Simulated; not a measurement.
A series of calculations on C2H6Al

### Relaxation

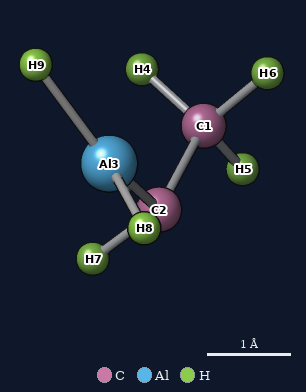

Starting structure of C2H6Al (charge −1). A ball-and-stick model, seen from a free direction.

The run was meant to prepare an end point of a later path (torsion) calculation, from a guessed geometry; whether the relaxed structure still is that end point isn't judged here.

All numbers below come from RKS PBE0/def2-SVP.

The input:
```yaml
crystal:
  periodic: [false, false, false]
  atoms:
    - { symbol: C, position_ang: [-0.05571, 1.08758, -0.85767] }
    - { symbol: C, position_ang: [0.19861, -0.40053, -0.57757] }
    - { symbol: Al, position_ang: [0.13969, -1.09556, 1.18729] }
    - { symbol: H, position_ang: [-1.09283, 1.43683, -0.71863] }
    - { symbol: H, position_ang: [0.20393, 1.33305, -1.90172] }
    - { symbol: H, position_ang: [0.57208, 1.71445, -0.2155] }
    - { symbol: H, position_ang: [-0.49079, -0.98429, -1.23896] }
    - { symbol: H, position_ang: [1.27506, -2.1032, 1.75043] }
    - { symbol: H, position_ang: [-0.75004, -0.98833, 2.57234] }
total_charge: -1
basis:
  gaussian: { orbitals: def2-SVP }
hamiltonian:
  xc: pbe0
relax:
  f_tol: 0.015
  max_steps: 40
output:
  orbitals: {}
```

Command:
```bash
dft run input.yaml --threads 1 --pin off --max-ram 2048MiB --backend cpu --events-out ev --progress --plain --runs-dir out
```

### Predict the outcome.

After 11 accepted moves (12 points after the start) the energy has fallen by 118.5 kJ/mol. The largest force component goes from 0.91 to 0.0017 eV/Å. The line search rejected the trial step at point 8 of the run, counted from 0. The largest move after the best rigid fit is that of H9, 1.26 Å. Largest moves by element: H 1.26 Å, C 0.24 Å, Al 0.13 Å. Some distances before and after: C2–Al3 1.898 → 1.846 Å, C1–C2 1.535 → 1.505 Å, Al3–H8 1.619 → 1.634 Å, C2–H7 1.120 → 1.106 Å. Bond angles that change, for instance: C2–Al3–H9 140.7° → 124.1°, H8–Al3–H9 97.3° → 113.1°, C1–C2–Al3 121.3° → 130.0°.

History of the run:

```csv
step,"E − E(0), kJ/mol","largest force component, eV/Å",note
0,0.00,0.9060,
1,-34.16,1.0363,
2,-56.70,1.1930,
3,-81.32,1.1126,
4,-99.49,0.7535,
5,-108.74,0.4195,
6,-114.28,0.2252,
7,-117.72,0.2103,
8,-117.31,0.3969,rejected
9,-118.38,0.0506,
10,-118.52,0.0295,
11,-118.53,0.0311,
12,-118.53,0.0017,
```

Final geometry:

```xyz
9

C    -0.2116    1.0673   -0.8166
C     0.0069   -0.3699   -0.4282
Al    0.2581   -1.1236    1.2383
H    -1.1772    1.2562   -1.3428
H     0.5647    1.4767   -1.5056
H    -0.2146    1.7395    0.0618
H     0.0113   -1.0475   -1.3025
H     0.4824   -2.7267    1.4598
H     0.2800   -0.2721    2.6356
```

The end point in the same view:

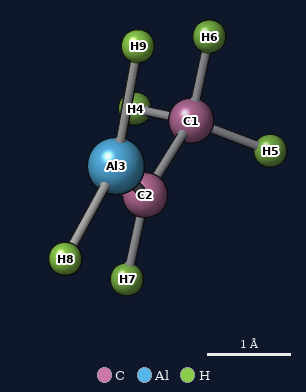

Limits of the set-up: the basis has no diffuse functions, which an anion needs.

### Relaxation

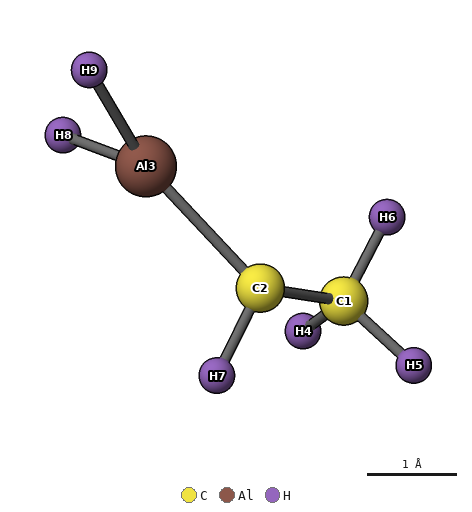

Starting structure of C₂H₆Al (charge −1). A ball-and-stick model, seen from a free direction.

The run was meant to prepare an end point of a later path (torsion) calculation, from a guessed geometry; whether the relaxed structure still is that end point isn't judged here.

These are results of an electronic-structure code, RKS PBE0/def2-SVP, not measurements.

Input file:
```yaml
crystal:
  periodic: [false, false, false]
  atoms:
    - { symbol: C, position_ang: [-0.05571, 1.08758, -0.85767] }
    - { symbol: C, position_ang: [0.19861, -0.40053, -0.57757] }
    - { symbol: Al, position_ang: [0.13969, -1.09556, 1.18729] }
    - { symbol: H, position_ang: [-1.09283, 1.43683, -0.71863] }
    - { symbol: H, position_ang: [0.20393, 1.33305, -1.90172] }
    - { symbol: H, position_ang: [0.57208, 1.71445, -0.2155] }
    - { symbol: H, position_ang: [-0.49079, -0.98429, -1.23896] }
    - { symbol: H, position_ang: [-1.04893, -0.71605, 2.21913] }
    - { symbol: H, position_ang: [0.95016, -2.13778, 2.17643] }
total_charge: -1
basis:
  gaussian: { orbitals: def2-SVP }
hamiltonian:
  xc: pbe0
relax:
  f_tol: 0.015
  max_steps: 40
```

Launched with:
```bash
dft run input.yaml --threads 1 --pin off --max-ram 2048MiB --backend cpu --events-out ev --progress --plain --runs-dir out
```

**Where does the relaxation end?**

After 11 geometry steps the energy has fallen by 1.359 eV. Largest force component: 1 eV/Å at the start, 0.01 eV/Å at the end. The largest move after the best rigid fit is that of H8, 1.34 Å. By element the largest moves are H 1.34 Å, C 0.31 Å, Al 0.14 Å. Near-neighbour distances that change, for instance: C2–Al3 1.898 → 1.847 Å, C1–C2 1.535 → 1.505 Å, Al3–H8 1.619 → 1.636 Å, Al3–H9 1.650 → 1.634 Å. Bond angles that change, for instance: C2–Al3–H9 140.7° → 122.9°, H8–Al3–H9 97.3° → 113.1°, C1–C2–Al3 121.3° → 129.9°. Cost: 62 s on 1 thread of Intel(R) Xeon(R) Processor @ 2.50GHz (Skylake/Cascade Lake), on a shared host, peak memory 0.15 GiB.

Step by step:

| step | E − E(0), eV | largest force component, eV/Å |
| --- | --- | --- |
| 0 | 0.0000 | 1.0456 |
| 1 | -0.3914 | 1.0106 |
| 2 | -0.6538 | 0.9495 |
| 3 | -0.9006 | 1.2548 |
| 4 | -1.0909 | 1.1312 |
| 5 | -1.2024 | 0.7935 |
| 6 | -1.2717 | 0.2560 |
| 7 | -1.3166 | 0.2156 |
| 8 | -1.3258 | 0.6437 |
| 9 | -1.3487 | 0.3723 |
| 10 | -1.3580 | 0.0582 |
| 11 | -1.3585 | 0.0101 |

The structure at the end:

```xyz
9

C    -0.2116    1.0562   -0.8690
C    -0.0489   -0.3648   -0.4017
Al    0.0954   -1.0404    1.3108
H    -1.1408    1.2390   -1.4591
H     0.6123    1.4165   -1.5296
H    -0.2498    1.7697   -0.0245
H    -0.0139   -1.0836   -1.2412
H     0.0643   -0.1204    2.6635
H     0.2693   -2.6345    1.6236
```

The end point in the same view:

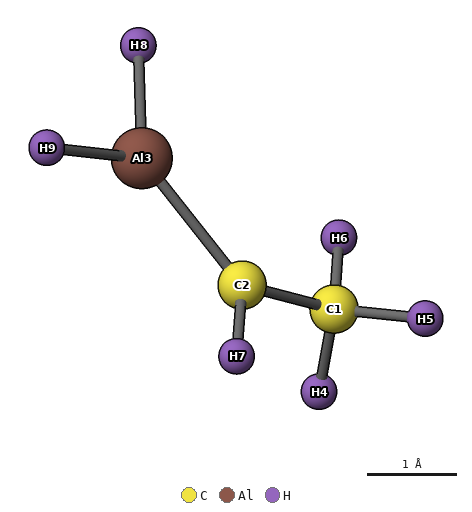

Limits of the set-up: the basis has no diffuse functions, which an anion needs.

### Path

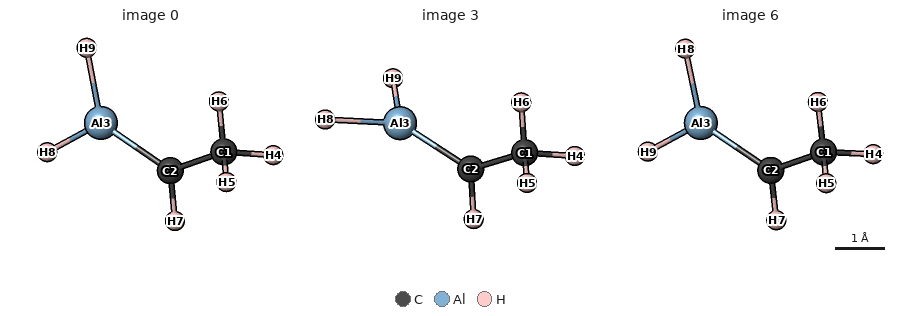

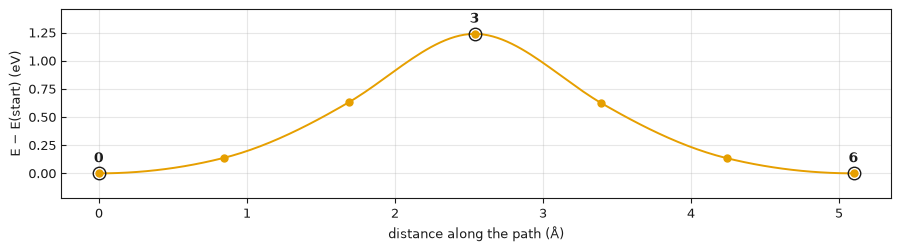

NEB run on C$_{2}$H$_{6}$Al (charge −1). Images are numbered from 0 (start) to 6 (end). The picture is a ball-and-stick view, seen at a tilt.

Method: RKS PBE0/def2-SVP. Run with 5 movable images; climbing image; force threshold 0.05 eV/Å; iteration limit 60; starting path through a guess of the saddle point.

What happens along the path, and what is the barrier?

Answer. The motion is a rotation about the C2–Al3 bond by about 180°. No bond forms or breaks between the ends. Among the angles between lasting bonds that change up to the highest image: H8–Al3–H9 113.1° → 101.1°, C2–Al3–H8 122.8° → 129.4°. The barrier is about 1.24 eV in both directions, with image 3 at the top; the ends have the same energy. The band converged in 20 iterations. The largest component of the band force went from 29 to 0.033 eV/Å. The climbing image converged on the top of the path. Its vibrational analysis gives one imaginary mode (1068i cm⁻¹), as a transition state must have.

Limits of the set-up: the basis has no diffuse functions, which an anion needs.
